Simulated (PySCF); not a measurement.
## NMR shielding calculation, with input and output: C3H5F5Si

C3H5F5Si, SMILES FC(F)(F)C(F)(F)C[SiH3], computed with GIAO BP86/pcSseg-1 NMR shielding, non-relativistic, IEF-PCM water (PySCF 2.14.0).

The geometry comes from this level: GFN2-xTB. Figures and captions count atoms from 1; the log counts them from 0 in places.

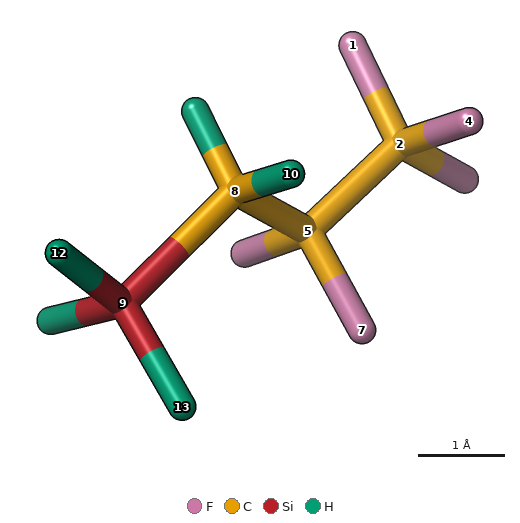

Fig. 1: The structure (stick view, seen at a tilt; atoms are numbered from 1 in the order of the input).

Summary:

| quantity | value |
| --- | --- |
| outcome | converged |
| total energy | −906.018788 hartree |
| HOMO | −8.07 eV |
| LUMO | 0.00 eV |
| dipole moment | 2.66 D |
| isotropic shielding, F | 254.4 to 287.3 ppm |
| isotropic shielding, C | 47.2 to 164.3 ppm |
| isotropic shielding, Si | 414.0 ppm |
| isotropic shielding, H | 27.5 to 29.7 ppm |
| hardware | 1 CPU thread, shared host |
| wall time | 12 s |
| peak memory | 0.8 GiB |

Input:
```
{"job": {"xc": "BP86", "basis": "pcSseg-1", "solvent": "water", "grid": 1, "kind": "nmr", "pop": false}, "charge": 0, "multiplicity": 1}
F      2.173774     0.607442    -1.456983
C      1.978996    -0.307984    -0.501992
F      2.643664    -1.404086    -0.854254
F      2.541573     0.164305     0.615352
C      0.463868    -0.559181    -0.286926
F     -0.021582    -1.091815    -1.439142
F      0.348519    -1.542906     0.643613
C     -0.288347     0.677848     0.114806
Si    -2.154152     0.293049     0.361503
H      0.157739     1.056784     1.033263
H     -0.142333     1.425722    -0.663350
H     -2.750949     1.571806     0.742797
H     -2.269125    -0.697694     1.426790
H     -2.682321    -0.193762    -0.908769
```

The first line tells a small driver script what to run in PySCF; the rest is the geometry in Å.

Command:
```bash
OMP_NUM_THREADS=1 python <driver script> task.json out
```

What the program printed:
```
final grid: 60816 points
cycle   1  E = -905.8123421218  dE =  1.171e+00  |g| = 1.131e+00  |ddm| = 3.303e+00
cycle   2  E = -905.2313088856  dE =  5.810e-01  |g| = 2.261e+00  |ddm| = 1.746e+00
cycle   3  E = -906.0144808330  dE = -7.832e-01  |g| = 1.343e-01  |ddm| = 1.202e+00
cycle   4  E = -906.0169068843  dE = -2.426e-03  |g| = 8.971e-02  |ddm| = 1.687e-01
cycle   5  E = -906.0187429549  dE = -1.836e-03  |g| = 1.523e-02  |ddm| = 7.415e-02
cycle   6  E = -906.0187823666  dE = -3.941e-05  |g| = 6.173e-03  |ddm| = 1.354e-02
cycle   7  E = -906.0187880210  dE = -5.654e-06  |g| = 1.193e-03  |ddm| = 4.011e-03
cycle   8  E = -906.0187882501  dE = -2.291e-07  |g| = 2.406e-04  |ddm| = 1.031e-03
cycle   9  E = -906.0187882579  dE = -7.724e-09  |g| = 1.347e-04  |ddm| = 2.340e-04
cycle  10  E = -906.0187882603  dE = -2.452e-09  |g| = 2.954e-05  |ddm| = 9.177e-05
cycle  11  E = -906.0187882605  dE = -1.414e-10  |g| = 7.960e-06  |ddm| = 2.723e-05
converged SCF energy = -906.0187882605

GIAO shielding tensors (ppm)
atom      isotropic    diamagn.    paramagn.     s11        s22        s33       span
  0 F      254.437     473.352    -218.915    178.196    250.163    334.951    156.755
  1 C       47.182     244.854    -197.672     38.832     47.551     55.163     16.331
  2 F      267.090     469.277    -202.187    191.987    270.282    339.000    147.013
  3 F      254.402     473.819    -219.416    178.167    250.095    334.945    156.779
  4 C       52.191     244.939    -192.748     32.240     60.522     63.810     31.569
  5 F      287.249     476.001    -188.752    181.698    321.373    358.678    176.980
  6 F      287.262     476.391    -189.129    181.746    321.350    358.688    176.942
  7 C      164.263     256.077     -91.814    150.616    152.561    189.613     38.998
  8 Si     414.012     879.950    -465.938    398.421    405.995    437.621     39.199
  9 H       29.729      31.758      -2.029     24.687     29.794     34.706     10.019
 10 H       29.727      31.545      -1.818     24.686     29.794     34.701     10.015
 11 H       27.774      28.144      -0.370     24.419     25.472     33.431      9.012
 12 H       27.541      28.739      -1.198     23.570     26.594     32.459      8.890
 13 H       27.540      28.684      -1.144     23.567     26.598     32.455      8.888
```

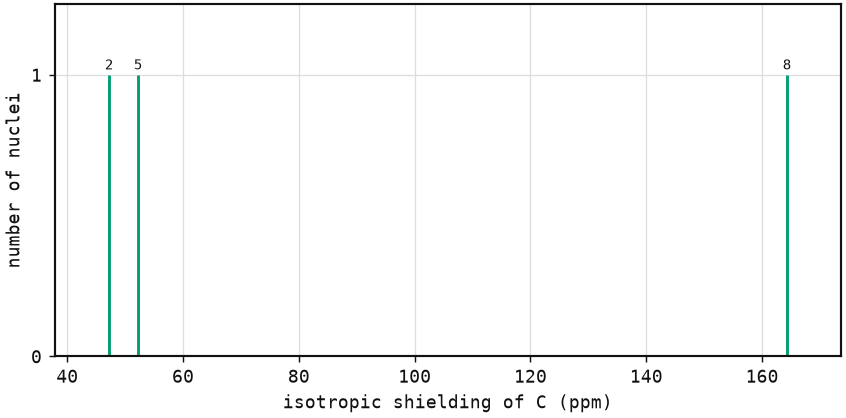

Fig. 2: Isotropic shieldings of the carbon nuclei in this fixed geometry, labelled by atom number; shielding grows to the right, so chemical shift grows to the left. The least shielded is C2 (47.2 ppm), the most shielded C8 (164.3 ppm).

Hardware: one thread of Arm Neoverse V2. The machine was shared with other jobs.
